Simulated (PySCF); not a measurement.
Run report: CH5FOSi, frequency calculation

System: CH5FOSi.
Method: RKS PBE0-D4/def2-TZVP, density fitting (PySCF 2.14.0).

The geometry comes from this level: PBE0-D4/def2-TZVP.

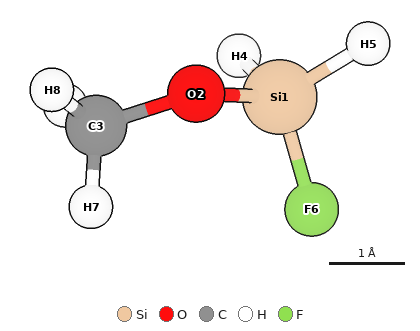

Fig. 1: The input geometry (ball-and-stick view, seen at a tilt; atoms are numbered from 1 in the order of the input). Bond lengths as drawn: C–H 1.09 to 1.10 Å, C–O 1.41 Å, F–Si 1.60 Å, H–Si 1.47 to 1.48 Å and O–Si 1.62 Å.

**Input file**
```python
import json, numpy as np
from pyscf import gto, scf, dft, mp, cc
EV, BOHR = 27.211386245988, 0.529177210903
mol = gto.M(atom="""
Si 0.518418 0.581745 0.365510
O -1.044761 0.153883 0.287520
C -1.919970 0.462698 -0.776618
H 0.686215 2.014862 0.021317
H 0.991253 0.225902 1.716114
F 1.390893 -0.230239 -0.697886
H -1.794843 -0.248261 -1.597836
H -2.944141 0.396965 -0.407164
H -1.750468 1.476032 -1.157927
""", basis="def2-tzvp", charge=0, spin=0, max_memory=8670, verbose=0)
def mean_field(mol, dm=None):
    mf = dft.RKS(mol, xc="pbe0").density_fit()
    mf.conv_tol = 1e-9; mf.grids.level = 4
    mf.kernel(dm0=dm)
    if not mf.converged: mf = mf.newton().run(mf.mo_coeff, mf.mo_occ)
    assert mf.converged
    return mf
def d4(mol):
    from pyscf.dispersion.dftd4 import DFTD4Dispersion
    real = gto.M(atom=[(mol.atom_pure_symbol(i), mol.atom_coord(i)) for i in range(9)], unit='B', charge=mol.charge, spin=None, basis='def2-svp', verbose=0)
    r = DFTD4Dispersion(real, xc="pbe0", atm=True).get_dispersion(grad=True); return r["energy"], r["gradient"]
def energy_and_gradient(mol, dm=None):
    mf = mean_field(mol, dm); e, g = d4(mol)
    return mf, (mf.e_tot + e) * EV, (mf.nuc_grad_method().kernel()[:9] + g) * EV / BOHR
out = {}
from pyscf.hessian import thermo
mf = mean_field(mol); n = mol.natm; h = mf.Hessian().kernel(); x0 = mol.atom_coords()
for i in range(n):
    for a in range(3):
        g = []
        for s in (1, -1):
            x = x0.copy(); x[i, a] += s * 0.005; g.append(d4(mol.set_geom_(x, unit='B', inplace=False))[1])
        h[i, :, a, :] += (g[0] - g[1]) / 0.01
for i in range(n): h[i, i] -= h[i].sum(0)  # translational sum rule: the analytic Hessian lacks the grid's response
w = thermo.harmonic_analysis(mol, h, imaginary_freq=False)['freq_wavenumber']; r = w[w > 0] * 1.239842e-4; T = [298.15, 498.15, 698.15, 898.15]
print("Vibrations: " + " ".join(f"{a:.2f}" for a in w) + f" cm⁻¹, zero-point energy {r.sum() / 2:.6f} eV")
A = [r.sum() / 2 + 8.617333e-5 * t * np.log(1 - np.exp(-r / 8.617333e-5 / t)).sum() for t in T]
out.update(energy=(mf.e_tot + d4(mol)[0]) * EV, converged=True, hessian=(h.transpose(0, 2, 1, 3).reshape(3 * n, -1) * EV / BOHR**2).round(5).tolist(), temperatures=T, free_energy=A)
out['s2'] = mf.spin_square()[0]; out['nelec'] = mol.nelec
print(f"Total energy {out['energy']:.6f} eV, <S^2> {out['s2']:.4f}")
json.dump(out, open("out.json", "w"), default=float)
```

Launched with:
```bash
OMP_NUM_THREADS=4 python run.py
```

**What the program printed**
```
Vibrations: 82.02 95.86 206.27 338.51 699.70 754.85 781.88 876.53 951.76 961.39 1158.15 1183.82 1224.01 1483.33 1492.95 1502.71 2233.13 2284.45 3024.81 3095.95 3130.29 cm⁻¹, zero-point energy 1.708648 eV
Total energy -13756.046428 eV, <S^2> 0.0000
```

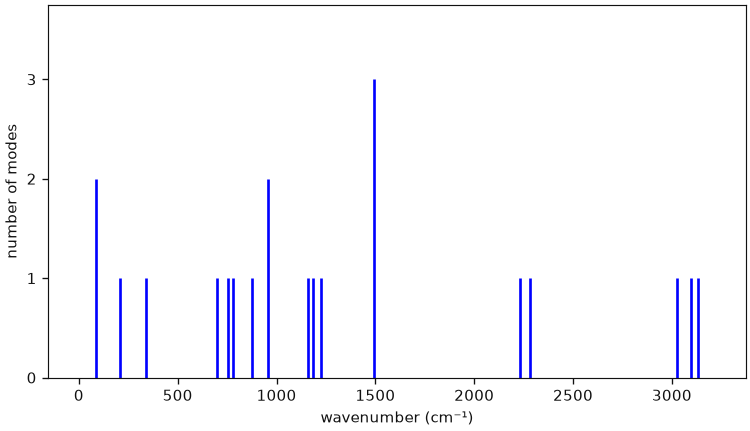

Fig. 2: Harmonic vibrational wavenumbers from the force constants; neighbouring modes closer than 14 cm⁻¹ are counted in one stick. 21 modes from 82 to 3130 cm⁻¹, none imaginary.

**Key numbers**

| quantity | value |
| --- | --- |
| outcome | converged |
| total energy | −13756.0464 eV |
| hardware | 4 threads of Arm Neoverse V2, 23 GiB of memory available, shared host |
| wall time | 3.8 min (CPU time 14 min) |
| peak memory | 2.1 GiB |
